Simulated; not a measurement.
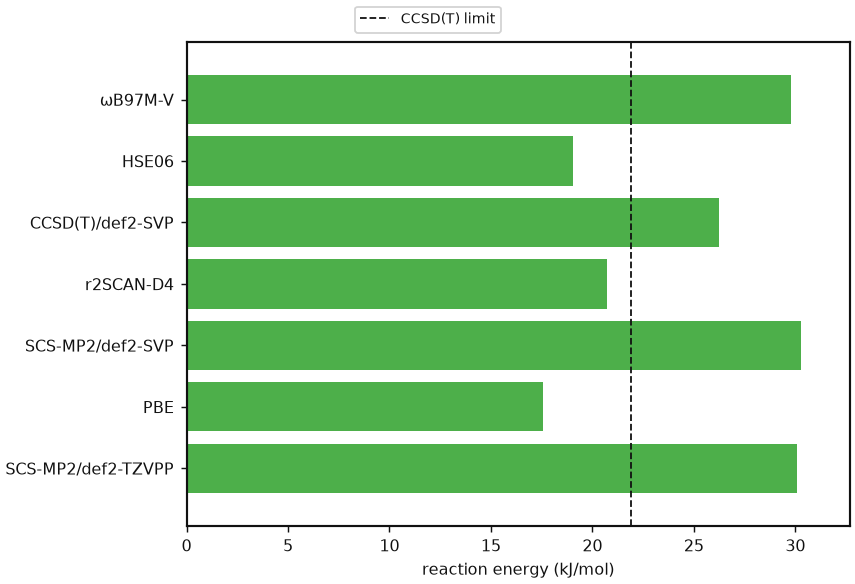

Electronic reaction energy of SiNH₃O (N[Si]O) [singlet] + CH₄S (CS) → CH₅NSSi (CS[Si]N) [singlet] + H₂O (O) (SMILES in brackets) at several levels (functionals in def2-TZVPP unless a basis is named), isolated molecules at PBE0-D4 triple-zeta geometries, minima by their frequencies, no zero-point or thermal terms. The line is frozen-core CCSD(T) at the basis limit (MP2 extrapolated from triple and quadruple zeta, plus CCSD(T) less MP2 in a smaller set). No dispersion term is added to HSE06 and PBE. The distance of CCSD(T)/def2-SVP, SCS-MP2/def2-SVP and SCS-MP2/def2-TZVPP to the limit includes basis error. The limit lies 5.6 kJ/mol from CCSD(T)/def2-TZVPP, so the line itself is uncertain by a part of that.

### Which level comes closest to the line (CCSD(T) limit), and which misses most?

Closest r2SCAN-D4 (20.7 kJ/mol), against 21.9 kJ/mol; farthest SCS-MP2/def2-SVP (30.3 kJ/mol).

### What range do the values span, the line included?

From 17.6 kJ/mol (PBE) to 30.3 kJ/mol (SCS-MP2/def2-SVP).

Known limits of this run: one conformer of each flexible molecule.
